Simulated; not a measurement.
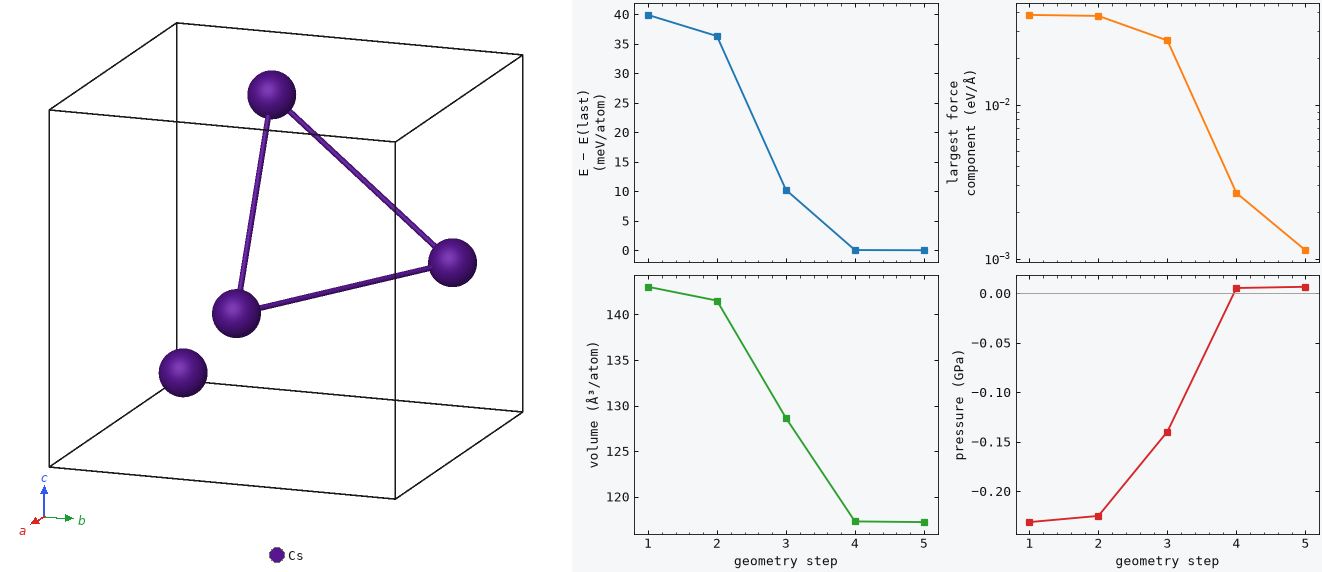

Beside the plot: the structure at the start.

History of a geometry optimisation. Atoms and cell relax. A closing SCF on a freshly chosen basis isn't drawn.

- system: Cs (P2_13, 4 atoms in the cell)
- method: unnamed code, DFT PBE, scalar-relativistic, plane waves, PAW; cutoff 420 eV, 6×6×6 k-mesh, Gaussian smearing of 0.1 eV

Question: How did the optimisation end?

Answer: The optimisation met its thresholds at geometry 5, counting the start as the first. The energy fell by about 40 meV/atom from the first step to the last. The largest force component goes from about 0.038 eV/Å at the start to 1.1 × 10⁻³ eV/Å at the end.

Question: What happens to the cell?

Answer: The volume shrinks from 143.0 to 117.2 Å³ per atom (−18 %), as the pressure goes from −0.23 GPa to about 0 GPa. The start was expanded.

Run time: the PBE cell relaxation behind this (4 atoms in its input) took 60 s of wall time on one thread (processor not recorded). The program was a development build.
